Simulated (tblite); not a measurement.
Geometry relaxation, with input and output: C4H6F4Si (part 1 of 2)

C4H6F4Si, computed with GFN2-xTB geometry optimisation, gas phase (tblite 0.8.0).

It belongs to a series of runs on one base structure; here: SiH2 inserted into a C-C bond.

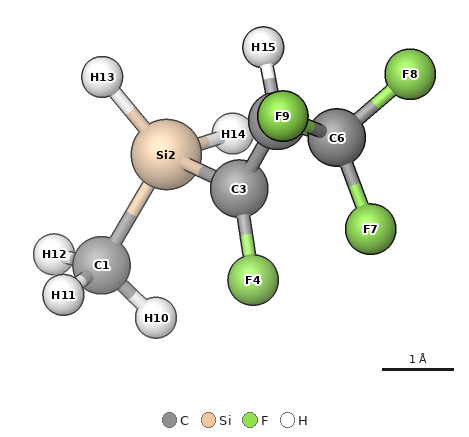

Figure 1. The input geometry (ball-and-stick view, seen at a tilt; atoms are numbered from 1 in the order of the input). Bond lengths as drawn: C–C 1.31 to 1.47 Å, C–F 1.35 to 1.39 Å, C–H 1.09 to 1.12 Å, C–Si 1.88 Å and H–Si 1.46 to 1.48 Å.

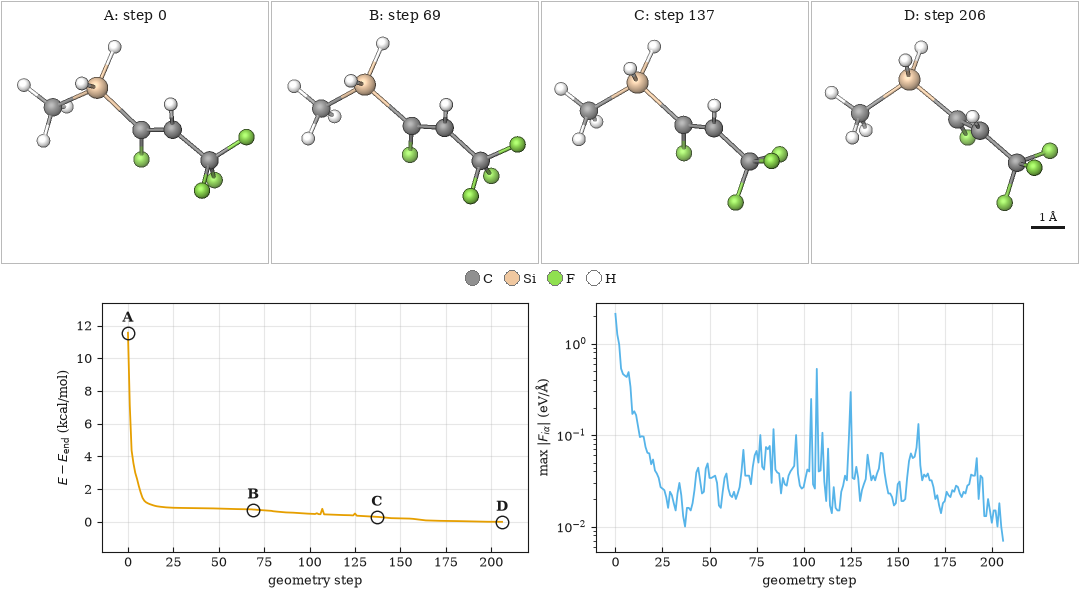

Figure 2. Frames of the relaxation (ball-and-stick view, seen at a tilt) above the curves, on which the letters mark them (steps are counted from 0).

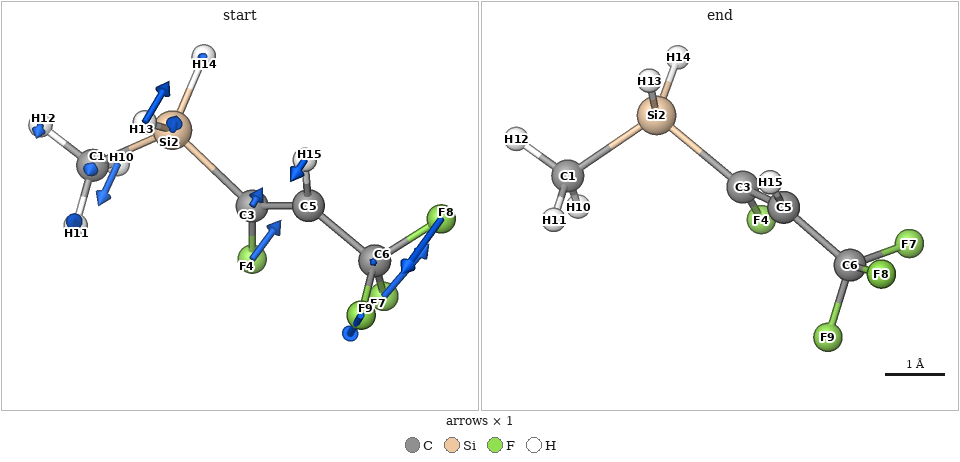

Figure 3. Before (left) and after (right) the relaxation, at one scale (ball-and-stick view, seen at a tilt). The blue arrows give the displacements, at true length. F8 moves most after the best rigid fit: 1.49 Å. Largest moves by element: F 1.49 Å, H 0.92 Å, Si 0.45 Å, C 0.39 Å. Distances before and after: C6–F7 1.388 → 1.343 Å, C5–H15 1.112 → 1.075 Å, C6–F8 1.378 → 1.343 Å, C1–H12 1.119 → 1.086 Å. Among the angles that change: Si2–C3–C5 118.0° → 127.4°, Si2–C3–F4 121.2° → 113.6°, F7–C6–F9 112.3° → 106.4°. Over 206 geometry steps the energy falls by 11.6 kcal/mol. The largest force component goes from 2.1 to 0.007 eV/Å. (Atoms are counted from 1 in the order of the input.)

The input and output of the run follow.

Input:
```
{"job": {"kind": "relax", "xc": "GFN2-xTB", "basis": "xTB"}, "charge": 0, "multiplicity": 1}
C     -2.609400    -0.567600     0.460000
Si    -1.361400     0.651500    -0.248700
C      0.297400    -0.215000    -0.085900
F      0.372500    -1.539300     0.175500
C      1.386900     0.503200    -0.247100
C      2.744500    -0.049000    -0.165600
F      2.744400    -1.430100    -0.302200
F      3.487000     0.532300    -1.170100
F      3.281600     0.359900     1.050100
H     -2.591300    -1.465900    -0.200200
H     -2.331400    -0.890800     1.461000
H     -3.653000    -0.163800     0.437100
H     -1.370900     1.929800     0.462800
H     -1.647600     0.769200    -1.695100
H      1.246300     1.583700    -0.470300
```

The first line tells a small driver script what to run in tblite; the rest is the geometry in Å.

Command:
```bash
OMP_NUM_THREADS=1 python <driver script> task.json out
```

Log:
```
step      E/eV     max force
  0    -877.21241    2.315
  1    -877.40524    1.487
  2    -877.52434    0.978
  3    -877.55794    0.649
  4    -877.58337    0.519
  5    -877.59989    0.517
  6    -877.61924    0.447
  7    -877.63583    0.489
  8    -877.64982    0.350
  9    -877.65766    0.204
 10    -877.66197    0.186
 11    -877.66453    0.170
 12    -877.66666    0.147
 13    -877.66840    0.110
 14    -877.66994    0.099
 15    -877.67132    0.100
 16    -877.67239    0.076
 17    -877.67314    0.077
 18    -877.67371    0.071
 19    -877.67426    0.056
 20    -877.67480    0.054
 21    -877.67525    0.043
 22    -877.67558    0.049
 23    -877.67584    0.041
 24    -877.67608    0.033
 25    -877.67629    0.032
 26    -877.67644    0.026
 27    -877.67655    0.025
 28    -877.67663    0.021
 29    -877.67670    0.025
 30    -877.67678    0.022
 31    -877.67684    0.020
 32    -877.67690    0.020
 33    -877.67696    0.023
 34    -877.67703    0.030
 35    -877.67711    0.024
 36    -877.67716    0.015
 37    -877.67719    0.012
 38    -877.67721    0.016
 39    -877.67724    0.017
 40    -877.67727    0.017
 41    -877.67731    0.019
 42    -877.67737    0.025
 43    -877.67745    0.040
 44    -877.67757    0.047
 45    -877.67772    0.038
 46    -877.67787    0.029
 47    -877.67800    0.030
 48    -877.67816    0.045
 49    -877.67834    0.053
 50    -877.67853    0.038
 51    -877.67872    0.037
 52    -877.67889    0.037
 53    -877.67907    0.044
 54    -877.67923    0.039
 55    -877.67932    0.021
 56    -877.67938    0.022
 57    -877.67945    0.027
 58    -877.67956    0.043
 59    -877.67967    0.047
 60    -877.67979    0.029
 61    -877.67988    0.023
 62    -877.67997    0.022
 63    -877.68004    0.027
 64    -877.68017    0.026
 65    -877.68029    0.028
 66    -877.68045    0.030
 67    -877.68065    0.044
 68    -877.68049    0.075
 69    -877.68099    0.041
 70    -877.68116    0.041
 71    -877.68172    0.044
 72    -877.68189    0.039
 73    -877.68235    0.047
 74    -877.68262    0.063
 75    -877.68309    0.080
 76    -877.68350    0.071
 77    -877.68373    0.109
 78    -877.68421    0.052
 79    -877.68449    0.049
 80    -877.68549    0.076
 81    -877.68586    0.073
 82    -877.68649    0.078
 83    -877.68693    0.042
 84    -877.68732    0.121
 85    -877.68795    0.050
 86    -877.68836    0.051
 87    -877.68861    0.048
 88    -877.68876    0.028
 89    -877.68894    0.043
 90    -877.68913    0.033
 91    -877.68933    0.038
 92    -877.68966    0.038
 93    -877.69001    0.043
 94    -877.69034    0.059
 95    -877.69069    0.053
 96    -877.69082    0.108
 97    -877.69132    0.038
 98    -877.69159    0.028
 99    -877.69187    0.035
100    -877.69200    0.039
101    -877.69228    0.039
102    -877.69252    0.043
103    -877.69288    0.042
104    -877.69078    0.275
105    -877.69322    0.035
106    -877.69344    0.036
107    -877.67900    0.658
108    -877.69373    0.044
109    -877.69393    0.044
110    -877.69408    0.142
111    -877.69457    0.031
112    -877.69475    0.021
113    -877.69484    0.086
114    -877.69505    0.021
115    -877.69518    0.015
116    -877.69551    0.039
117    -877.69559    0.016
118    -877.69566    0.016
119    -877.69571    0.017
120    -877.69576    0.025
121    -877.69583    0.028
122    -877.69600    0.039
123    -877.69630    0.044
124    -877.69664    0.096
125    -877.69149    0.352
126    -877.69732    0.042
127    -877.69759    0.042
128    -877.69808    0.045
129    -877.69823    0.037
130    -877.69854    0.026
131    -877.69869    0.027
132    -877.69888    0.031
133    -877.69910    0.039
134    -877.69939    0.069
135    -877.69969    0.049
136    -877.70001    0.037
137    -877.70027    0.036
138    -877.70066    0.036
139    -877.70115    0.045
140    -877.70167    0.056
141    -877.70219    0.074
142    -877.70265    0.070
143    -877.70321    0.056
144    -877.70358    0.040
145    -877.70384    0.026
146    -877.70393    0.024
147    -877.70410    0.026
148    -877.70419    0.023
149    -877.70430    0.024
150    -877.70442    0.029
151    -877.70455    0.032
152    -877.70466    0.022
153    -877.70474    0.022
154    -877.70483    0.026
155    -877.70497    0.036
156    -877.70523    0.054
157    -877.70566    0.066
158    -877.70628    0.060
159    -877.70703    0.068
160    -877.70761    0.099
161    -877.70790    0.136
162    -877.70882    0.051
163    -877.70923    0.039
164    -877.70977    0.041
165    -877.70994    0.045
166    -877.71022    0.047
167    -877.71036    0.042
168    -877.71048    0.036
169    -877.71059    0.028
170    -877.71075    0.025
171    -877.71087    0.023
172    -877.71094    0.021
173    -877.71099    0.019
174    -877.71105    0.022
175    -877.71109    0.019
176    -877.71114    0.025
177    -877.71118    0.024
178    -877.71125    0.024
179    -877.71135    0.025
180    -877.71147    0.024
181    -877.71160    0.030
182    -877.71167    0.027
183    -877.71179    0.024
184    -877.71187    0.022
185    -877.71193    0.028
186    -877.71199    0.027
187    -877.71205    0.033
188    -877.71213    0.034
189    -877.71227    0.039
190    -877.71248    0.050
191    -877.71270    0.044
192    -877.71285    0.057
193    -877.71306    0.023
194    -877.71314    0.046
195    -877.71312    0.043
196    -877.71326    0.018
197    -877.71331    0.020
198    -877.71337    0.025
199    -877.71340    0.019
200    -877.71343    0.014
201    -877.71346    0.018
202    -877.71349    0.018
203    -877.71352    0.012
204    -877.71354    0.018
205    -877.71356    0.012
206    -877.71357    0.008
```

Trajectory as extended XYZ (Å, eV, eV/Å), 15 of the 207 frames kept, from step=0 to step=206:
```
15
Properties=species:S:1:pos:R:3:forces:R:3 step=0 energy=-877.21241
C    -2.6094   -0.5676    0.4600   -0.7340  -0.3850  -0.5860
Si   -1.3614    0.6515   -0.2487   -1.0790  -0.0640  -0.2700
C     0.2974   -0.2150   -0.0859   -0.2940  -0.5660   0.1810
F     0.3725   -1.5393    0.1755   -0.3100   0.5540  -0.0610
C     1.3869    0.5032   -0.2471   -0.4670   1.0390  -0.3720
C     2.7445   -0.0490   -0.1656    0.4010   0.1320  -0.0740
F     2.7444   -1.4301   -0.3022    0.8870   2.1110   0.3440
F     3.4870    0.5323   -1.1701    0.0270  -1.0210   1.0520
F     3.2816    0.3599    1.0501    0.1600  -1.0180  -1.3270
H    -2.5913   -1.4659   -0.2002   -0.1540   0.4960   0.5750
H    -2.3314   -0.8908    1.4610   -0.2840   0.0510  -0.0490
H    -3.6530   -0.1638    0.4371    0.9710  -0.4340   0.2160
H    -1.3709    1.9298    0.4628    0.1750  -0.0040  -0.0690
H    -1.6476    0.7692   -1.6951    0.1740   0.1640   0.1890
H     1.2463    1.5837   -0.4703    0.5270  -1.0550   0.2520
15
Properties=species:S:1:pos:R:3:forces:R:3 step=15 energy=-877.67132
C    -2.6780   -0.6133    0.4535   -0.0180  -0.0510   0.0260
Si   -1.4650    0.6364   -0.2818   -0.0550  -0.0350   0.0080
C     0.2652   -0.1532   -0.1048    0.0590   0.0100   0.0000
F     0.2760   -1.4646    0.1746    0.0420  -0.0040  -0.0120
C     1.4023    0.5115   -0.2613    0.0960   0.0220  -0.0170
C     2.7942   -0.0297   -0.1673   -0.0310  -0.0140  -0.0010
F     2.8864   -1.3547   -0.2871    0.0220  -0.0230   0.0190
F     3.5799    0.4958   -1.1294   -0.0180  -0.0050   0.0430
F     3.3818    0.2959    1.0048   -0.0110  -0.0250  -0.0370
H    -2.6899   -1.5301   -0.1314    0.0180  -0.0180  -0.0320
H    -2.3951   -0.8897    1.4671   -0.0070   0.0360   0.0130
H    -3.6958   -0.2366    0.4835    0.0150   0.0580  -0.0040
H    -1.3794    1.9114    0.4273   -0.0500   0.0410   0.0510
H    -1.6580    0.8624   -1.7140   -0.0440  -0.0020  -0.0510
H     1.3709    1.5666   -0.4726   -0.0180   0.0100  -0.0060
15
Properties=species:S:1:pos:R:3:forces:R:3 step=29 energy=-877.67670
C    -2.6809   -0.6186    0.4569    0.0020   0.0000  -0.0060
Si   -1.4683    0.6292   -0.2835   -0.0240   0.0060   0.0000
C     0.2788   -0.1383   -0.1177   -0.0050   0.0060   0.0010
F     0.2960   -1.4510    0.1599    0.0100   0.0020  -0.0080
C     1.4191    0.5228   -0.2714   -0.0010   0.0070  -0.0090
C     2.8034   -0.0346   -0.1669    0.0070  -0.0090   0.0010
F     2.8873   -1.3605   -0.2870   -0.0080  -0.0100  -0.0020
F     3.6036    0.4855   -1.1185   -0.0020   0.0070   0.0030
F     3.3843    0.2809    1.0104   -0.0090  -0.0010   0.0070
H    -2.6971   -1.5403   -0.1207    0.0020   0.0020   0.0100
H    -2.4090   -0.8797    1.4774   -0.0120   0.0080  -0.0060
H    -3.6914   -0.2199    0.4723    0.0110  -0.0140   0.0050
H    -1.4307    1.8985    0.4465    0.0120  -0.0030  -0.0040
H    -1.6921    0.8560   -1.7146    0.0100  -0.0060   0.0140
H     1.3925    1.5781   -0.4820    0.0060   0.0070  -0.0050
15
Properties=species:S:1:pos:R:3:forces:R:3 step=44 energy=-877.67757
C    -2.6794   -0.6194    0.4649    0.0030  -0.0070  -0.0180
Si   -1.4737    0.6302   -0.2817    0.0440   0.0140  -0.0090
C     0.2801   -0.1293   -0.1294   -0.0070  -0.0030   0.0050
F     0.3054   -1.4432    0.1453   -0.0220   0.0060  -0.0020
C     1.4208    0.5315   -0.2840   -0.0250  -0.0010   0.0040
C     2.7995   -0.0377   -0.1672    0.0060   0.0020  -0.0030
F     2.8740   -1.3630   -0.3033    0.0050   0.0100  -0.0020
F     3.6196    0.4879   -1.0981    0.0000   0.0070  -0.0010
F     3.3625    0.2583    1.0240   -0.0030  -0.0110   0.0030
H    -2.6747   -1.5478   -0.1006    0.0020  -0.0270  -0.0060
H    -2.4187   -0.8648    1.4916    0.0000   0.0150   0.0120
H    -3.6958   -0.2370    0.4607    0.0000   0.0060   0.0090
H    -1.4243    1.9009    0.4444   -0.0050   0.0020   0.0020
H    -1.6995    0.8541   -1.7126   -0.0060  -0.0050   0.0080
H     1.3997    1.5873   -0.4929    0.0060  -0.0060  -0.0030
```

Time and hardware: the GFN2-xTB geometry optimisation behind this (15 atoms in its input) took 2.4 s of wall time on one thread of Arm Neoverse N1, with a peak memory of 0.18 GiB. The host was shared with other jobs.
